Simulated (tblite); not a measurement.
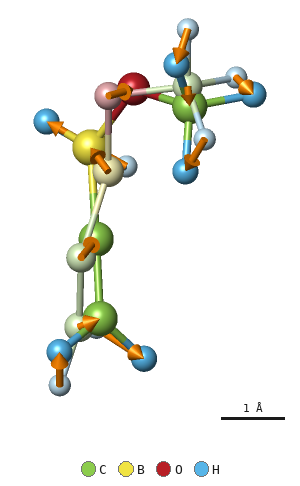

This is a relaxation of C3H6BO (multiplicity 2). The starting structure is drawn faded, the final one solid; orange arrows show the displacements, at their true length. The two geometries are superimposed by the best rigid fit.

The picture is a ball-and-stick view, seen from a free direction.

All numbers below come from tblite 0.8.0, GFN2-xTB geometry optimisation, gas phase. 

What did the optimiser do to the structure, and how much energy did it gain?

The largest move after the best rigid fit is that of an H atom, 1.47 Å. Largest moves by element: H 1.47 Å, C 0.79 Å, O 0.64 Å, B 0.59 Å. Among the contacts that change: B–O 1.461 → 1.353 Å, B–C 1.565 → 1.491 Å, C–C 1.319 → 1.288 Å, C–H 1.115 → 1.094 Å. Bond angles that change, for instance: C–C–B 123.2° → 178.4°, B–O–C 108.8° → 124.1°, H–C–H 118.0° → 113.5°. Among other motions, groups turn about B–O by about 90°, C–O by about 45°. After 82 geometry steps the energy has fallen by 36.2 kcal/mol.

Run time: the GFN2-xTB geometry optimisation behind this (11 atoms in its input) needed 0.24 s of wall time on one thread of Arm Neoverse V2, with a peak memory of 0.18 GiB. The host was shared with other jobs.
